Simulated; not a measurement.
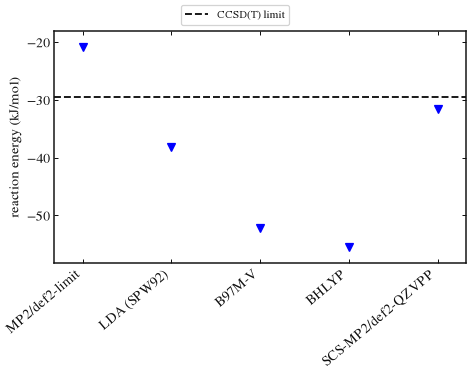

Electronic reaction energy of C₂H₇FSn (C[CH2][SnH2][F]) + H₂ ([H][H]) → SnH₃F ([F][SnH3]) + C₂H₆ (CC) (SMILES in brackets) at several levels (functionals in def2-TZVPP unless a basis is named), isolated molecules at PBE0-D4 triple-zeta geometries, minima by their frequencies, no zero-point or thermal terms. The line is frozen-core CCSD(T) at the basis limit (MP2 extrapolated from triple and quadruple zeta, plus CCSD(T) less MP2 in a smaller set). No dispersion term is added to BHLYP. The distance of SCS-MP2/def2-QZVPP to the limit includes basis error. Core potentials past Kr. The limit lies 6.1 kJ/mol from CCSD(T)/def2-TZVPP, so the line itself is uncertain by a part of that.

Which level comes closest to the line (CCSD(T) limit), and which misses most?

Closest SCS-MP2/def2-QZVPP (−31.6 kJ/mol), against −29.6 kJ/mol; farthest BHLYP (−55.5 kJ/mol).

What range do the values span, the line included?

From −55.5 kJ/mol (BHLYP) to −20.8 kJ/mol (MP2/def2-limit).

Note: outer-core shells are correlated without core-valence functions, which makes the correlated values less sure; spin-orbit coupling is left out, and with Sn it can shift these values; one conformer of each flexible molecule.
